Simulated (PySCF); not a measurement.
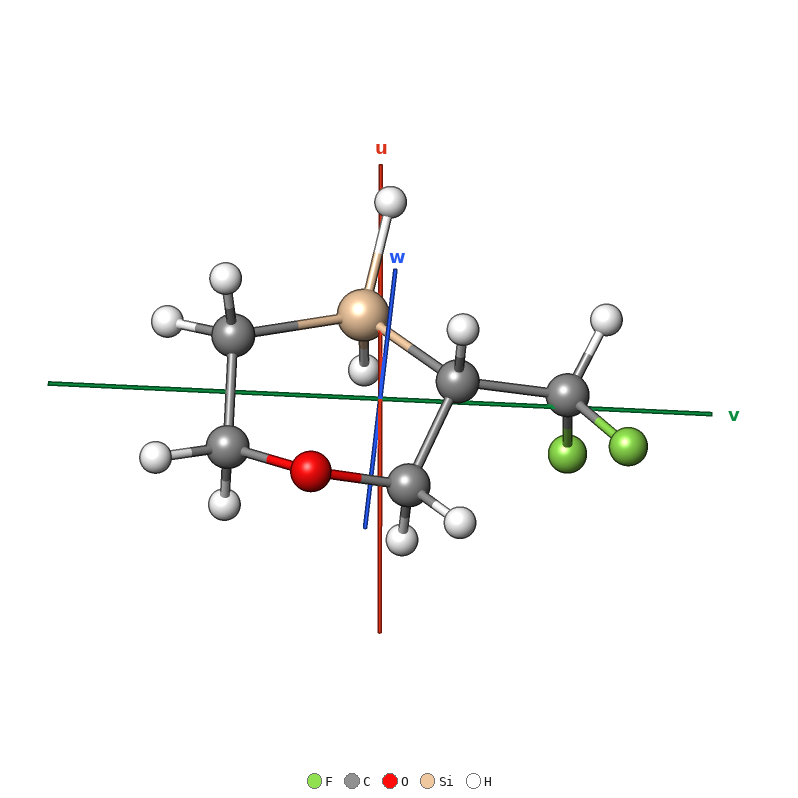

The lines u, v and w are the principal axes of the static dipole polarisability. The computed structure is the end point of a PBE0-D3(BJ)/def2-SVP optimisation. No frequency run is at hand to confirm it as a minimum. Method: PBE0/def2-SVPD (PySCF 2.14.0).

Along which axis is the molecule most polarisable, and along which least?

Most along v, least along w.

Give the three principal values.

u 91.0, v 98.8, w 77.9 bohr³; mean 89.2, anisotropy 18.2 bohr³.

Run time: the TDDFT PBE0/def2-SVPD run behind this (19 atoms in its input) took 20 min of wall time on one thread of Intel Xeon at 2.5 GHz, with a peak memory of 1.2 GiB. The host was shared, so the time is rough.
